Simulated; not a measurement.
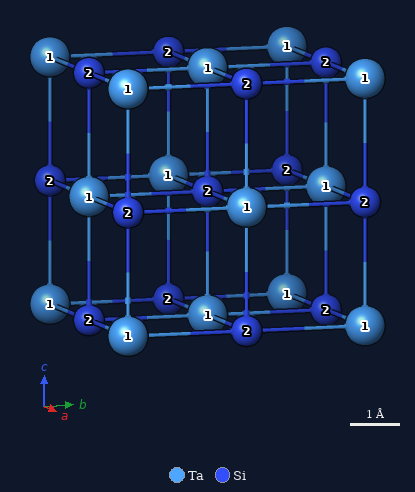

The structure as given in the input (ball-and-stick view of the cell 4 times as large as that of the calculation, set on its symmetry axes, seen slightly off an axis; atoms are numbered from 1 in the order of the input). An atom can appear more than once, as a periodic image.

## Single-point calculation, with input and output: TaSi

System: TaSi (2 atoms in the cell).
Method: DFT, PBE, PAW with the program's default frozen-core files, scalar-relativistic, no spin polarisation.

It belongs to a series of runs on one base structure; here: volume scaled by 1.006, to set the pressure. Figures and captions count atoms from 1; the log counts them from 0 in places.

Input file
```yaml
crystal:
  lattice:
    - [0.0, 2.5799627179, 2.5799627179]
    - [2.5799627179, 0.0, 2.5799627179]
    - [2.5799627179, 2.5799627179, 0.0]
  atoms:
    - { symbol: Ta, position: [0.0, 0.0, 0.0] }
    - { symbol: Si, position: [0.5, 0.5, 0.5] }
kpoints:
  mp_grid: { grid: [13, 13, 13] }
scf:
  occupations: { method: fermi_dirac, width: 0.05 }
hamiltonian:
  xc: pbe
  pseudopotentials: { kind: paw }
output:
  forces: true
  stress: true
  eigenvalues: true
  write_density: true
  write_potential: true
  elf: true
  volumetric_format: npy
```

Machine: 1 thread of Intel Xeon @ 2.50GHz (Skylake/Cascade Lake), 32 GiB of memory available, shared host.

Command:
```bash
dft run input.yaml --threads 1 --pin off --max-ram 3584MiB --backend cpu --events-out ev --progress --plain --runs-dir out
```

The program's output
```
Engine: dft, x86_64-unknown-linux-gnu
Pseudopotentials: kind: paw
Pseudopotential: Ta, paw, valence charge 13, recommended cutoff 420 eV (normal), Ta.paw
Pseudopotential: Si, paw, valence charge 4, recommended cutoff 420 eV (normal), Si.paw
Functional definition: PBE
  parameter kappa = 0.804
  parameter beta = 0.06672455060314922
  exchange = pbe_x(kappa = kappa, mu = beta*pi^2/3)
  correlation = pbe_c(beta = beta)
Crystal: 2 atoms, lattice volume = 34.346 Å³
Basis set: ecut = 420 eV, 645 PW (Γ), exchange–correlation on 50×50×50 points (8 copies of the dense FFT grid, shifted against one another)
Bands: 13, of which v1, the nominal top of the filled ones, is band 9 counted from 1 (8 counted from 0)
Symmetry: 48 space group operations
Space group: Fm-3m (ITA 225), of the structure as read, at distance tolerance 3.3e-5 Å
k-points: 84 of 2197
Non-local potential: Ta, projectors of the file, l = 0: 3, l = 1: 2, l = 2: 2, l = 3: 1
Non-local potential: Si, projectors of the file, l = 0: 2, l = 1: 2, l = 2: 2
PAW form: soft (Blöchl's): semilocal exchange-correlation on the pseudo side does not see the compensation charge
PAW one-centre angular grid: Ta, 590 points (default); XC on 64 Gauss nodes
PAW one-centre angular grid: Si, 110 points (default); XC on 64 Gauss nodes
Initial density: superposition of atomic densities (neutral atoms: chi_scale 0, normalization atom), corrected by the library's trained network
Initial wavefunctions: pseudopotential atomic-orbital guess
Functional: x = pbe(κ = 0.804, μ = 0.2195149727645171), c = pbe(β = 0.06672455060314922)
SCF iter   1: F=—  HF=-10568.173383 eV  |F-HF|=—  |Δ(HF+E_count)|=         —  Δρ=8.54e-3  dr2=4.54e-2  ethr=1.77e-3  ⟨swp⟩=5.1  Hψ=6519  notcnv=0
preconditioner: auto → none  [metal: Δε(μ)=0.013 eV  Ē_g=7.218 eV  σ=0.050 eV  W_gap=0.06  n_scr=8 (ndim 8)  ℏωp=19.0 eV  f_vac=0.000  D(μ)=1.57/eV (n_scr^D=14)  sad-step TF]
SCF iter   2: F=—  HF=-10568.167542 eV  |F-HF|=—  |Δ(HF+E_count)|=   5.84e-3  Δρ=6.20e-3  dr2=2.41e-2  ethr=2.67e-4  ⟨swp⟩=1.0  Hψ=1765  notcnv=0
SCF iter   3: F=—  HF=-10568.161190 eV  |F-HF|=—  |Δ(HF+E_count)|=   6.35e-3  Δρ=1.44e-3  dr2=1.31e-3  ethr=1.42e-4  ⟨swp⟩=2.2  Hψ=1713  notcnv=0
SCF iter   4: F=—  HF=-10568.160820 eV  |F-HF|=—  |Δ(HF+E_count)|=   3.69e-4  Δρ=4.60e-5  dr2=2.69e-7  ethr=7.72e-6  ⟨swp⟩=2.0  Hψ=1421  notcnv=0
SCF iter   5: F=—  HF=-10568.160834 eV  |F-HF|=—  |Δ(HF+E_count)|=   1.39e-5  Δρ=7.17e-6  dr2=9.13e-9  ethr=1.58e-9  ⟨swp⟩=2.9  Hψ=2035  notcnv=0
SCF iter   6: F=-10568.160834 eV  HF=-10568.160834 eV  |F-HF|=5.88e-10  |Δ(HF+E_count)|=   4.35e-9  Δρ=1.54e-6  dr2=8.65e-10  ethr=5.37e-11  ⟨swp⟩=5.3  Hψ=5866  notcnv=0
SCF 1 converged in 6 iterations: F = -10568.160834 eV  dr2 = 8.65e-10
  greatest PAW one-centre occupation: 0.999 electrons in one spin orbital (limit 2), on the Ta atom at site 0 (counted from 0), in its partial waves of l = 0
```

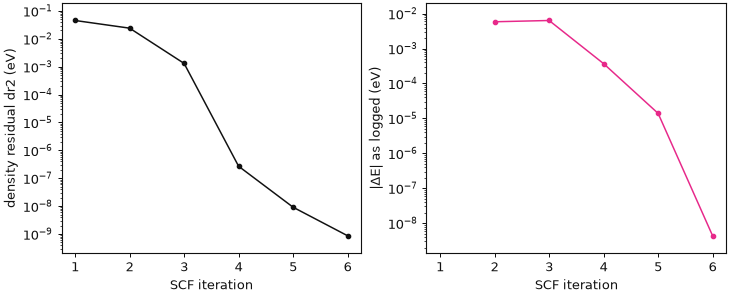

Convergence of the self-consistent field: density residual dr2 and size of the energy change against the SCF iteration. The residual falls at every step.

```
SCF converged after 6 iterations
Free energy (F): -10568.160834 eV
Harris-Foulkes:  -10568.160834 eV  (|F-HF|=5.88e-10)
Internal energy: -10568.148120 eV  (E = F + TS)
E sigma→0 (E₀):  -10568.154477 eV
Entropy (-TS):   -0.012714 eV (-6.357 meV/atom)
Fermi energy:    14.406173 eV
--- Per-component energies (eV) ---
  E_band       = -139.889157
  E_kinetic    = 407.151716
  E_local      = -761.035082  (includes V_loc(G=0)·N_el)
  E_nonlocal   = 41.072146
  E_hartree    = 270.088874
  E_xc         = -274.236810
  E_vxc        = -251.567224  (∫ρ·V_xc dr)
  E_paw        = -8909.530594  (= ΣΔE_a)
  E_vpaw       = -115.687725  (= ΣTr[D̂ρ^β])
  E_aug_tail   = 0.000130  (compensation charges beyond the density's cutoff)
  E_ewald      = -1341.658501
  E_smearing   = -0.012714  (= −TS)
  E_closure    = 0.000000  (closes the sum)
  Σ components = -10568.160834   (vs F -10568.160834, Δ=0.00e0)
--- Forces (eV/Å), atoms counted from 1 ---
  atom   1  Ta    -0.00000000     0.00000000     0.00000000
  atom   2  Si     0.00000000     0.00000000     0.00000000
  max |Σ_I F_I| component: 5.59e-31 eV/Å
--- Stress (GPa, compression-positive) ---
       -0.951249      -0.000000      -0.000000
        0.000000      -0.951249      -0.000000
       -0.000000       0.000000      -0.951249
  P = ⅓ Tr σ = -0.9512 GPa (-9.512 kbar)
--- Band table (eV; the first three rows and the last of 84) ---
  k-point 0: bands = ["-54.0137", "-20.4787", "-20.4787", "-20.4787", "2.9870", "13.2228", "13.2228", "13.2228", "13.8693", "13.8693", "16.7158", "16.7158", "16.7158"]
  k-point 1: bands = ["-54.0134", "-20.4876", "-20.4799", "-20.4799", "3.1064", "12.9734", "13.2112", "13.2112", "13.6686", "13.6686", "16.5782", "17.1711", "17.1711"]
  k-point 2: bands = ["-54.0125", "-20.5120", "-20.4832", "-20.4832", "3.4587", "12.2930", "12.7759", "12.7759", "13.7890", "13.7890", "16.3138", "18.1993", "18.1993"]
  k-point 83: bands = ["-54.0068", "-20.5809", "-20.5687", "-20.5346", "6.4246", "10.2475", "10.6369", "11.1250", "15.5108", "15.8496", "16.4628", "17.0042", "18.6071"]
```

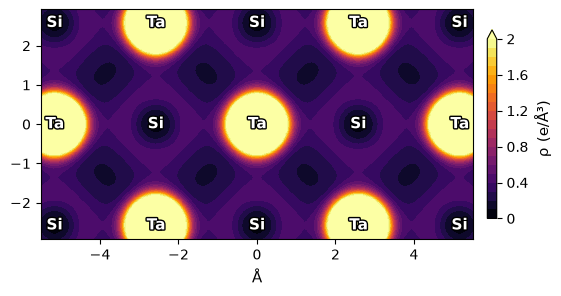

Valence electron density on the (010) plane of the conventional cell. Atoms in the plane: Ta and Si. Ta–Si (2.58 Å): ρ is about 0.41 e/Å³ halfway. Away from the nuclei the density in this plane falls to 0.18 e/Å³ at its lowest. Core electrons are frozen (PAW), so the fields are smoothed inside the atomic spheres.

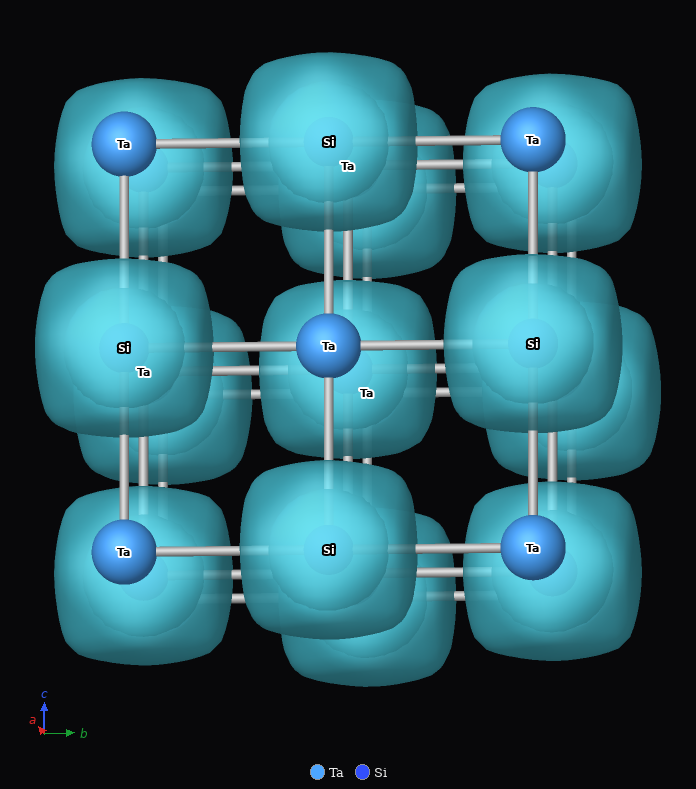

Isosurface of the ELF at 0.65 (cyan), seen at an oblique angle. Core shells and regions of very low density are left out. Sticks mark near contacts. The outline is the cell set on symmetry axes. Along the contacts the grid gives the following. Ta–Si (2.58 Å): the ELF is about 0.45 at the midpoint.

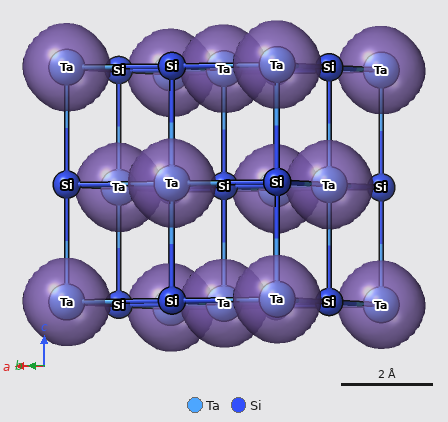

Isosurface of the valence charge density (pseudo) at 0.8 e/Å³ (purple), seen at an oblique angle. Sticks mark near contacts. The outline is the cell set on symmetry axes. At this value the density breaks into separate islands; it holds about 50 % of the electrons treated as valence (semicore included). It is pinched off along the Ta–Si (2.58 Å) contacts. On the grid the lowest density along these lines, outside the cores, is 0.4 e/Å³ (Ta–Si, 2.58 Å).

Key numbers

| quantity | value |
| --- | --- |
| outcome | converged |
| space group (tolerance 0.01 Å) | Fm-3m (225) |
| electrons treated | 17 |
| free energy | −10568.1608 eV |
| Fermi energy | 14.406 eV |
| pressure | −0.95 GPa |
| largest force (length of the vector) | under 0.001 eV/Å |
| wall time | 2.7 s |
| peak memory | 0.4 GiB |

Notes

Spin–orbit coupling is left out, which matters for Ta.
